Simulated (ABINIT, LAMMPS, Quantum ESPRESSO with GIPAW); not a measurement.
# NMR parameters of a model of amorphous hydroxylated silica, Si13H4O28, part 2 of 2

LAMMPS and Quantum ESPRESSO with GIPAW; PBE.

So far. Step 1 (Melt and quench): After the quench: 4 Li replaced by H on a nearby anion, under-bonded ones first and one H each.

**3. The SCF step for GIPAW**

Level of this step: DFT, PBE, plane-wave PAW (pslibrary 1.0.0 recipes), scalar-relativistic, ground state (Quantum ESPRESSO with GIPAW).

The magnetic response is built on the occupied wave functions of its own program, converged tightly since errors pass straight into the currents. One k-point at (¼, ¼, ¼) stands for the zone, which converges faster than Γ at the same cost.

A patched development version of Quantum ESPRESSO. The PAW files were made with ld1.x from the pslibrary 1.0.0 recipes, with GIPAW reconstruction switched on.

File scf.in:

```
&control
  calculation = 'scf'
  prefix = 'x'
  outdir = './tmp/'
  pseudo_dir = './'
/
&system
  ibrav = 0
  nat = 45
  ntyp = 3
  ecutwfc = 50
  ecutrho = 330
  nbnd = 112
  nosym = .true.
/
&electrons
  conv_thr = 1.0d-09
  mixing_beta = 0.7
  electron_maxstep = 100
/
ATOMIC_SPECIES
  Si 28.085 Si.pbe-n-kjpaw_psl.1.0.0-gipaw.UPF
  H 1.008 H.pbe-kjpaw_psl.1.0.0-gipaw.UPF
  O 15.999 O.pbe-n-kjpaw_psl.1.0.0-gipaw.UPF
CELL_PARAMETERS angstrom
  8.38189998 0.07701264 0.03216732
  0.07452611 8.33755671 -0.09201326
  0.03115612 -0.09260176 8.70382713
ATOMIC_POSITIONS crystal
  Si 0.17435541 0.07175452 0.06413385
  Si 0.65849542 0.35195759 0.11341448
  Si 0.11967725 0.74357914 0.93219093
  Si 0.32046024 0.53762460 0.13418486
  Si 0.77591583 0.65995481 0.27819612
  Si 0.94203166 0.11540792 0.53063011
  Si 0.46131432 0.77828116 0.37104289
  Si 0.76930686 0.79709487 0.95628153
  Si 0.24243401 0.90688663 0.62187432
  Si 0.16335322 0.29259616 0.34766188
  Si 0.41181003 0.23701112 0.61081384
  Si 0.63391168 0.09989677 0.37515537
  Si 0.86134884 0.15735266 0.88628645
  H 0.40818784 0.31748307 0.85935257
  H 0.36326857 0.05893337 0.87687415
  H 0.61278728 0.61608688 0.82691144
  H -0.02881977 0.78243775 0.40634742
  O 0.93365856 0.69673968 0.90701003
  O 0.37742174 0.70014710 0.22111083
  O 0.74748002 0.79259032 0.14340329
  O 0.08567685 0.97859501 0.53418010
  O 0.12727099 0.88269207 0.06689110
  O 0.18886613 0.81995587 0.77610264
  O 0.73808568 0.29989081 0.94707307
  O 0.33742204 0.77430299 0.51585074
  O 0.35791518 0.05740109 0.66909170
  O 0.61573569 0.72597088 0.86577708
  O 0.22782814 0.58828371 0.97804565
  O 0.62676388 0.67900716 0.40253908
  O 0.02954368 0.17059176 0.97907407
  O 0.78059758 0.98427290 0.90979444
  O 0.47674448 0.42389683 0.08966656
  O 0.19122182 0.44538936 0.23969408
  O 0.94607102 0.67702140 0.36367077
  O 0.65665399 0.19332005 0.21686214
  O 0.98781700 0.27082713 0.42768427
  O 0.34622135 0.10256414 0.98125545
  O 0.28277845 0.30790065 0.49221608
  O 0.50034138 0.96579073 0.34379741
  O 0.80075451 0.02128956 0.43834915
  O 0.43231253 0.35718951 0.75720143
  O 0.77209771 0.48263989 0.19639673
  O 0.89561020 0.17817323 0.70305264
  O 0.19549655 0.13193890 0.24104060
  O 0.57841321 0.22268424 0.51463367
K_POINTS crystal
  1
  0.25 0.25 0.25 1
```

Run with:

```sh
> mpirun -np 8 pw.x -in scf.in > scf.out
```

Log:

```text
[banner, memory and clock lines left out]
bravais-lattice index     =            0
     lattice parameter (alat)  =      15.8403  a.u.
     unit-cell volume          =    4103.8850 (a.u.)^3
     number of atoms/cell      =           45
     number of atomic types    =            3
     number of electrons       =       224.00
     number of Kohn-Sham states=          112
     kinetic-energy cutoff     =      50.0000  Ry
     charge density cutoff     =     330.0000  Ry
     scf convergence threshold =      1.0E-09
     mixing beta               =       0.7000
     number of iterations used =            8  plain     mixing
     Exchange-correlation= SLA-PW-PBX-PBC
                           (   1   4   3   4   0   0   0)
[...]
Si                4.00    28.08500     Si( 1.00)
     H                 1.00     1.00800     H ( 1.00)
     O                 6.00    15.99900     O ( 1.00)

     No symmetry found
[...]
number of k points=     1
[...]
Dense  grid:   415483 G-vectors     FFT dimensions: (  96,  96,  96)

     Smooth grid:   196071 G-vectors     FFT dimensions: (  72,  72,  75)

     Check: negative core charge=   -0.000003

     Initial potential from superposition of free atoms

     starting charge     223.9927, renormalised to     224.0000
     Starting wfcs are  168 randomized atomic wfcs

     Self-consistent Calculation

     iteration #  1     ecut=    50.00 Ry     beta= 0.70
     Davidson diagonalization with overlap
     ethr =  1.00E-02,  avg # of iterations =  2.0

     total energy              =   -1773.42466546 Ry
     estimated scf accuracy    <      13.51565507 Ry

     iteration #  2     ecut=    50.00 Ry     beta= 0.70
     Davidson diagonalization with overlap
     ethr =  6.03E-03,  avg # of iterations =  9.0

     total energy              =   -1781.86948710 Ry
     estimated scf accuracy    <       5.43115458 Ry

     iteration #  3     ecut=    50.00 Ry     beta= 0.70
     Davidson diagonalization with overlap
     ethr =  2.42E-03,  avg # of iterations =  2.0

     total energy              =   -1781.52969901 Ry
     estimated scf accuracy    <       1.59417849 Ry

     iteration #  4     ecut=    50.00 Ry     beta= 0.70
     Davidson diagonalization with overlap
     ethr =  7.12E-04,  avg # of iterations =  6.0

     total energy              =   -1782.75997770 Ry
     estimated scf accuracy    <       0.39237385 Ry

     iteration #  5     ecut=    50.00 Ry     beta= 0.70
     Davidson diagonalization with overlap
     ethr =  1.75E-04,  avg # of iterations =  3.0

     total energy              =   -1782.83691494 Ry
     estimated scf accuracy    <       0.04347919 Ry

     iteration #  6     ecut=    50.00 Ry     beta= 0.70
     Davidson diagonalization with overlap
     ethr =  1.94E-05,  avg # of iterations =  9.0

     total energy              =   -1782.91792447 Ry
     estimated scf accuracy    <       0.14338891 Ry

[...]
total energy              =   -1782.93221869 Ry
[...]
iteration # 23     ecut=    50.00 Ry     beta= 0.70
     Davidson diagonalization with overlap
     ethr =  8.84E-12,  avg # of iterations =  2.0

     total energy              =   -1782.93221869 Ry
     estimated scf accuracy    <          7.7E-09 Ry

     iteration # 24     ecut=    50.00 Ry     beta= 0.70
     Davidson diagonalization with overlap
     ethr =  3.42E-12,  avg # of iterations =  3.0

     total energy              =   -1782.93221869 Ry
     estimated scf accuracy    <          1.4E-09 Ry

     iteration # 25     ecut=    50.00 Ry     beta= 0.70
     Davidson diagonalization with overlap
     ethr =  6.29E-13,  avg # of iterations =  6.0

     End of self-consistent calculation
     [one-electron energies left out]

!    total energy              =   -1782.93221870 Ry
     total all-electron energy =    -11764.141289 Ry
     estimated scf accuracy    <          2.2E-10 Ry

     The total energy is the sum of the following terms:
     one-electron contribution =    -688.42288538 Ry
     hartree contribution      =     459.29421124 Ry
     xc contribution           =    -296.95720168 Ry
     ewald contribution        =    -526.41520460 Ry
     one-center paw contrib.   =    -730.43113827 Ry

     convergence has been achieved in  25 iterations
[...]
```

It took 79 s on 8 MPI ranks of Arm Neoverse V2, shared host; peak memory 2.1 GiB.

**4. GIPAW: job nmr**

A weak, long-wave magnetic field induces currents, and the field that they make at each nucleus is its shielding.

File nmr.in:

```
&inputgipaw
  job = 'nmr'
  prefix = 'x'
  tmp_dir = './tmp/'
  restart_mode = 'from_scratch'
  verbosity = 'low'
  q_gipaw = 0.01
  spline_ps = .true.
  conv_threshold = 1.0d-12
  use_nmr_macroscopic_shape = .false.
  pawproj(1) = .true.
  pawproj(2) = .true.
  pawproj(3) = .true.
/
```

Run with:

```sh
> mpirun -np 8 gipaw.x -in nmr.in > nmr.out
```

Log:

```text
[banner, memory and clock lines left out]
[a note of our patched build left out]

     Parallelizing q-star over 1 images

     IMPORTANT: XC functional enforced from input :
     Exchange-correlation= PBE
                           (   1   4   3   4   0   0   0)
     Any further DFT definition will be discarded
     Please, verify this is what you really want

     Check: negative core charge=   -0.000003
[...]
projs nearly linearly dependent: l=0  n1,n2= 1, 2  s=  0.99968852
[...]
alpha_pv=     38.8450 eV

     spline_ps is .false., expect some extrapolation errors

     q-space interpolation up to    60.00 Rydberg

     GIPAW job: nmr
     NMR macroscopic correction: no
[...]
Computing the magnetic susceptibility     isolve=0    ethr=  0.1000E-11
     Starting from scratch
     k-point #    1 of     1      pool #  1    cpu time:       1.7

     End of magnetic susceptibility calculation

     f-sum rule (1st term):
          -210.9672          0.0507          0.0774
             0.0530       -211.0199          0.0439
             0.0786          0.0447       -211.0392

     f-sum rule (2nd term):
            -4.8561          0.0134         -0.0064
             0.0128         -4.8057          0.0263
            -0.0070          0.0265         -4.7931

     f-sum rule (should be  -215.8184):
          -215.8233          0.0641          0.0710
             0.0658       -215.8255          0.0702
             0.0716          0.0711       -215.8323

[... susceptibilities left out ...]
     Contributions to the NMR chemical shifts: -------------------------------

     Macroscopic shape contribution in ppm:                    0.00
             0.0000          0.0000          0.0000
             0.0000          0.0000          0.0000
             0.0000          0.0000          0.0000

     Core contribution in ppm:

     Atom  1  Si  pos: (  0.175223  0.072265  0.066475)  core sigma:         837.79
     Atom  2  Si  pos: (  0.662014  0.354875  0.116428)  core sigma:         837.79
     Atom  3  Si  pos: (  0.129747  0.730410  0.960243)  core sigma:         837.79
     Atom  4  Si  pos: (  0.325723  0.536216  0.134660)  core sigma:         837.79
     Atom  5  Si  pos: (  0.782779  0.660486  0.284600)  core sigma:         837.79
[...]
Atom 13  Si  pos: (  0.865999  0.154635  0.921859)  core sigma:         837.79
     Atom 14  H   pos: (  0.414184  0.310045  0.890395)  core sigma:           0.00
     Atom 15  H   pos: (  0.367034  0.052269  0.911255)  core sigma:           0.00
     Atom 16  H   pos: (  0.621308  0.609292  0.854217)  core sigma:           0.00
     Atom 17  H   pos: ( -0.020351  0.773506  0.413234)  core sigma:           0.00
     Atom 18  O   pos: (  0.943178  0.691577  0.937734)  core sigma:         271.07
     Atom 19  O   pos: (  0.384450  0.697433  0.223355)  core sigma:         271.07
     Atom 20  O   pos: (  0.755023  0.793641  0.143072)  core sigma:         271.07
     Atom 21  O   pos: (  0.096359  0.968256  0.544256)  core sigma:         271.07
     Atom 22  O   pos: (  0.135361  0.878409  0.060256)  core sigma:         271.07
[...]
Atom 45  O   pos: (  0.582277  0.221124  0.534148)  core sigma:         271.07

     Bare contribution in ppm:

     Atom  1  Si  pos: (  0.175223  0.072265  0.066475)  bare sigma:         -26.52
[...]
Atom  2  Si  pos: (  0.662014  0.354875  0.116428)  bare sigma:         -25.70
[...]
Atom  3  Si  pos: (  0.129747  0.730410  0.960243)  bare sigma:         -26.05
[...]
Atom  4  Si  pos: (  0.325723  0.536216  0.134660)  bare sigma:         -25.88
[...]
Atom  5  Si  pos: (  0.782779  0.660486  0.284600)  bare sigma:         -26.65
[...]
Atom 13  Si  pos: (  0.865999  0.154635  0.921859)  bare sigma:         -25.64
[...]
Atom 21  O   pos: (  0.096359  0.968256  0.544256)  Total sigma:         199.37
[...]
O      21    anisotropy:     75.02    eta:    0.1687
[...]
Atom 22  O   pos: (  0.135361  0.878409  0.060256)  Total sigma:         193.08
[...]
O      22    anisotropy:     54.99    eta:    0.3070
[...]
Atom 23  O   pos: (  0.199032  0.808739  0.797595)  Total sigma:         210.99
[...]
O      23    anisotropy:     89.83    eta:    0.1169
[...]
Atom 24  O   pos: (  0.744236  0.294608  0.982939)  Total sigma:         210.34
[...]
O      24    anisotropy:     70.78    eta:    0.2735
[...]
Atom 25  O   pos: (  0.346207  0.767570  0.528432)  Total sigma:         211.01
[...]
O      25    anisotropy:     73.39    eta:    0.2836
[...]
Atom 26  O   pos: (  0.360895  0.052991  0.695499)  Total sigma:         191.37
[...]
O      26    anisotropy:     46.88    eta:    0.3888
[...]
Atom 27  O   pos: (  0.625378  0.718187  0.893379)  Total sigma:         258.01
[...]
O      27    anisotropy:     61.83    eta:    0.2651
[...]
Atom 28  O   pos: (  0.236682  0.576431  1.009976)  Total sigma:         214.52
[...]
O      28    anisotropy:     68.62    eta:    0.2369
[...]
Atom 29  O   pos: (  0.634266  0.676693  0.412931)  Total sigma:         194.21
[...]
O      29    anisotropy:     59.23    eta:    0.3219
[...]
Atom 30  O   pos: (  0.034698  0.159136  1.014868)  Total sigma:         199.85
[...]
O      30    anisotropy:     77.38    eta:    0.1642
[...]
Atom 31  O   pos: (  0.792692  0.976138  0.936882)  Total sigma:         210.74
[...]
O      31    anisotropy:     82.58    eta:    0.0916
[...]
Atom 32  O   pos: (  0.480823  0.425023  0.090282)  Total sigma:         205.32
[...]
O      32    anisotropy:     79.84    eta:    0.0665
[...]
Atom 33  O   pos: (  0.196063  0.442120  0.244733)  Total sigma:         202.52
[...]
O      33    anisotropy:     79.93    eta:    0.3965
[...]
Atom 34  O   pos: (  0.953395  0.678081  0.373819)  Total sigma:         243.92
[...]
O      34    anisotropy:     48.30    eta:    0.2682
[...]
Atom 35  O   pos: (  0.659146  0.195925  0.225578)  Total sigma:         210.20
[...]
O      35    anisotropy:     86.19    eta:    0.1298
[...]
Atom 36  O   pos: (  0.991766  0.273732  0.444906)  Total sigma:         190.74
[...]
O      36    anisotropy:     54.07    eta:    0.8060
[...]
Atom 37  O   pos: (  0.350763  0.094357  1.019095)  Total sigma:         227.40
[...]
O      37    anisotropy:     53.61    eta:    0.4241
[...]
Atom 38  O   pos: (  0.287331  0.303417  0.508801)  Total sigma:         203.42
[...]
O      38    anisotropy:     82.13    eta:    0.2630
[...]
Atom 39  O   pos: (  0.510181  0.961433  0.348303)  Total sigma:         203.64
[...]
O      39    anisotropy:     62.86    eta:    0.1534
[...]
Atom 40  O   pos: (  0.802533  0.023690  0.458002)  Total sigma:         196.06
[...]
O      40    anisotropy:     52.56    eta:    0.4669
[...]
Atom 41  O   pos: (  0.438281  0.350889  0.783983)  Total sigma:         244.29
[...]
O      41    anisotropy:     63.30    eta:    0.0736
[...]
Atom 42  O   pos: (  0.777081  0.484987  0.201595)  Total sigma:         203.17
[...]
O      42    anisotropy:     70.34    eta:    0.2248
[...]
Atom 43  O   pos: (  0.899763  0.177683  0.731500)  Total sigma:         210.72
[...]
O      43    anisotropy:     94.13    eta:    0.1590
[...]
Atom 44  O   pos: (  0.197556  0.130368  0.249588)  Total sigma:         202.61
[...]
O      44    anisotropy:     62.86    eta:    0.2547
[...]
Atom 45  O   pos: (  0.582277  0.221124  0.534148)  Total sigma:         194.73
[...]
O      45    anisotropy:     69.44    eta:    0.1663
[...]
```

Elapsed: 9.3 min, on 8 MPI ranks; peak memory 2.8 GiB.

This build of gipaw.x prints that it isn't audited and that its numbers are no references by themselves.

The f-sum rule, a check on cutoff and mesh, is missed by at most 0.014 electrons on its diagonal, or 3.1e-4 an atom. Its off-diagonal terms don't vanish on a single k-point.

**5. Sites, surroundings and shifts**

A spectrum shows classes of sites and no single atoms, so each atom is labelled by its neighbours.

Shifts follow from reference lines fitted to measured solids with this functional and these files. 29Si: δ = (302.9 − σ) / 1.311, zero at TMS, fitted to 7 measured sites in BaSiO3, Li2Si2O5, LiAlSi2O6, SiO2, SrLi2SiO4 and Zn4Si2O7(OH)2·H2O, with a scatter of 0.98 ppm (standard error over the points kept); 17O: δ = (262.7 − σ) / 1.179, zero at liquid water, fitted to 6 measured sites in Al2O3, Li2SO4·H2O, MgO and SiO2, with a scatter of 5.2 ppm (standard error over the points kept). Those crystals were relaxed in atoms and cell by pw.x. The σ that goes into the lines is σ_iso plus the shape term of a spherical sample, 7.1 ppm here. No line is used for 1H: fewer than four measured compounds were at hand. The silicon line rests on four-coordinate oxides alone.

The shieldings hold no macroscopic shape term. Neighbours count within bond cut-offs, each next neighbour once, also across a shared edge; Qn counts bridges to any network cation, and angles are those at anions between two network cations; modifiers count anions within a fixed reach (Li 2.6, Na and Ca 3.0, Sr 3.2, Ba 3.4, K 3.45 Å to O), and bonds to H stay out of an anion's mean; (×n) marks like atoms. Qn is a tetrahedron with n bridging anions; a number in brackets is a coordination number.

| atom | surroundings | further | mean bond (Å) | bridge angle (°) | σ_iso (ppm) | span (ppm) | δ_iso (ppm) |
| --- | --- | --- | --- | --- | --- | --- | --- |
| Si1 | Q3 | next 3 Si | 1.633 | 139 | 418.7 | 36.9 | -93.8 |
| Si2 | Q4 | next 4 Si | 1.629 | 147 | 436.8 | 17.5 | -107.6 |
| Si3 | Q4 | next 4 Si | 1.627 | 143 | 428.8 | 45.9 | -101.5 |
| Si4 | Q4 | next 4 Si | 1.630 | 145 | 435.3 | 18.1 | -106.5 |
| Si5 | Q3 | next 3 Si | 1.636 | 135 | 413.5 | 62.9 | -89.8 |
| Si6 | Q4 | next 4 Si | 1.636 | 138 | 425.5 | 29.9 | -99.0 |
| Si7 | Q4 | next 4 Si | 1.625 | 137 | 424.9 | 20.3 | -98.5 |
| Si8 | Q3 | next 3 Si | 1.635 | 141 | 420.8 | 49.6 | -95.4 |
| Si9 | Q4 | next 4 Si | 1.626 | 150 | 435.8 | 36.6 | -106.8 |
| Si10 | Q4 | next 4 Si | 1.626 | 140 | 428.3 | 31.8 | -101.1 |
| Si11 | Q3 | next 3 Si | 1.629 | 142 | 419.1 | 73.4 | -94.1 |
| Si12 | Q4 | next 4 Si | 1.624 | 138 | 427.1 | 19.8 | -100.2 |
| Si13 | Q4 | next 4 Si | 1.631 | 148 | 437.2 | 26.7 | -107.9 |
| H14 | H of Si-OH | next anion at 2.17 Å | 0.977 | - | 19.06 | 23.4 | - |
| H15 | H of Si-OH | next anion at 1.81 Å | 0.980 | - | 17.78 | 27.8 | - |
| H16 | H of Si-OH | next anion at 2.72 Å | 0.971 | - | 20.22 | 20.5 | - |
| H17 | H of Si-OH | next anion at 2.20 Å | 0.974 | - | 19.76 | 25.1 | - |
| O18 | bridging Si-O-Si | - | 1.639 | 130 | 199.4 | - | 47.6 |
| O19 | bridging Si-O-Si | - | 1.618 | 147 | 202.8 | - | 44.7 |
| O20 | bridging Si-O-Si | - | 1.642 | 136 | 189.4 | - | 56.1 |
| O21 | bridging Si-O-Si | - | 1.640 | 148 | 199.4 | - | 47.6 |
| O22 | bridging Si-O-Si | - | 1.633 | 132 | 193.1 | - | 53.0 |
| O23 | bridging Si-O-Si | - | 1.613 | 174 | 211.0 | - | 37.8 |
| O24 | bridging Si-O-Si | - | 1.637 | 135 | 210.3 | - | 38.3 |
| O25 | bridging Si-O-Si | - | 1.624 | 136 | 211.0 | - | 37.8 |
| O26 | bridging Si-O-Si | - | 1.653 | 142 | 191.4 | - | 54.4 |
| O27 | Si-OH | - | 1.628 | - | 258.0 | - | -2.1 |
| O28 | bridging Si-O-Si | - | 1.628 | 133 | 214.5 | - | 34.8 |
| O29 | bridging Si-O-Si | - | 1.641 | 124 | 194.2 | - | 52.0 |
| O30 | bridging Si-O-Si | - | 1.639 | 146 | 199.8 | - | 47.2 |
| O31 | bridging Si-O-Si | - | 1.623 | 158 | 210.7 | - | 38.0 |
| O32 | bridging Si-O-Si | - | 1.643 | 155 | 205.3 | - | 42.6 |
| O33 | bridging Si-O-Si | - | 1.624 | 145 | 202.5 | - | 45.0 |
| O34 | Si-OH | - | 1.621 | - | 243.9 | - | 9.8 |
| O35 | bridging Si-O-Si | - | 1.613 | 154 | 210.2 | - | 38.5 |
| O36 | bridging Si-O-Si | - | 1.640 | 123 | 190.7 | - | 55.0 |
| O37 | Si-OH | - | 1.633 | - | 227.4 | - | 23.9 |
| O38 | bridging Si-O-Si | - | 1.616 | 153 | 203.4 | - | 44.2 |
| O39 | bridging Si-O-Si | - | 1.621 | 142 | 203.6 | - | 44.0 |
| O40 | bridging Si-O-Si | - | 1.638 | 127 | 196.1 | - | 50.4 |
| O41 | Si-OH | - | 1.616 | - | 244.3 | - | 9.5 |
| O42 | bridging Si-O-Si | - | 1.625 | 144 | 203.2 | - | 44.4 |
| O43 | bridging Si-O-Si | - | 1.627 | 155 | 210.7 | - | 38.0 |
| O44 | bridging Si-O-Si | - | 1.626 | 139 | 202.6 | - | 44.9 |
| O45 | bridging Si-O-Si | - | 1.627 | 131 | 194.7 | - | 51.6 |

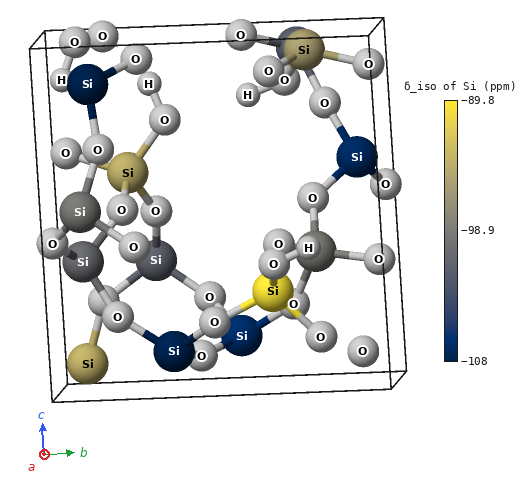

The Si atoms coloured by δ_iso. Bonds to atoms that aren't drawn are left out.

Gathered by surroundings (P_Q = |C_Q| (1 + η²/3)^½):

| nucleus | surroundings | atoms | scale | mean (ppm) | range (ppm) | mean P_Q (MHz) |
| --- | --- | --- | --- | --- | --- | --- |
| 29Si | Q3 | 4 | δ_iso | -93.3 | -95.4 to -89.8 | - |
| 29Si | Q4 | 9 | δ_iso | -103.2 | -107.9 to -98.5 | - |
| 1H | H of Si-OH | 4 | σ_iso | 19.21 | 17.78 to 20.22 | - |
| 17O | bridging Si-O-Si | 24 | δ_iso | 45.3 | 34.8 to 56.1 | - |
| 17O | Si-OH | 4 | δ_iso | 10.3 | -2.1 to 23.9 | - |

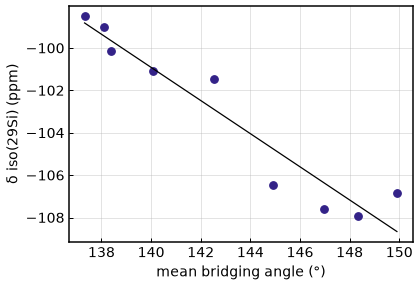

δ_iso of the Q4 sites against their mean bridging angle, with a straight-line fit.

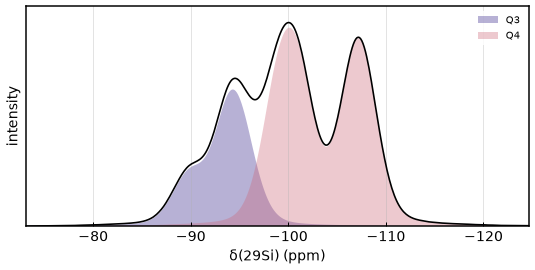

Simulated spectrum: 29Si MAS at 15 kHz, 18.8 T (159.2 MHz), lines broadened by 4 ppm; rigid lattice, with dipolar and J couplings left out. Well-separated maxima, weaker and overlapping ones left out (ppm: height): -94.5: 0.73, -100.0: 1.00, -107.2: 0.93.

**6. Summary of results**

- non-bridging anions (with OH) per network cation: 0.31
- 29Si in Q3: 4 atoms, mean δ_iso -93.3 ppm
- 29Si in Q4: 9 atoms, mean δ_iso -103.2 ppm
- 1H, H of Si-OH: 4 atoms, mean σ_iso 19.21 ppm
- 17O, bridging Si-O-Si: 24 atoms, mean δ_iso 45.3 ppm
- 17O, Si-OH: 4 atoms, mean δ_iso 10.3 ppm

**Reading.** The 45 atoms fall into 5 classes of surroundings; 29Si covers δ_iso -107.9 to -89.8 ppm over Q3 and Q4. The mean 29Si shift falls with the number of bridging anions, by 10 ppm per bridge from Q3 to Q4, the order on which Qn assignments rest. The shorter a proton's hydrogen bond, the less it is shielded (correlation +0.91 over 4 atoms). Over the 9 sites of class Q4, δ_iso falls with the mean bridging angle, by 0.78 ppm for each degree (correlation -0.96). The cell shrank by 1.2 % in volume. Not shown: 1 further run without a result. The shares of structural units belong to this one small cell, cooled at 20 K/ps, and are not those of a real glass. The protons were placed by hand on the quenched network, which was not melted with them. Shieldings of H without the shape term lie 7.1 ppm below those of a spherical sample. Hydrogen's values are less sure: it is a fixed classical nucleus here, and the bulk susceptibility matters on its narrow scale. The response used a single k-point, (¼, ¼, ¼). In tests on three oxide cells of about 25 atoms that left errors of 1 to 3.5 ppm on Si and Al, under 1 ppm on B, Li and H and 5 to 12 ppm on O (r.m.s., against a shifted 2×2×2 mesh); other nuclei were not tested. Spans missed by up to 10 ppm on Si and Al and by tens of ppm on O, so none are given for anions.

[Banner, clock, file and message-heading lines were taken out of the pw.x and gipaw.x logs.]

[Logs are printed without paths, hosts, clocks, repeated set-up lines and the standing remarks that a program may print on its own settings, such as how far it seeks lower states.]

[Hosts, paths, dates, database ids (printed as entryN), source tags and the programs' standing remarks are cut or masked in the printed files.]

[Where a shifted k mesh is named, it is that of the shielding runs; field gradients and relaxations by the unnamed code can have run on the unshifted mesh.]

[This study's Quantum ESPRESSO runs used a patched development version (8.0dev).]
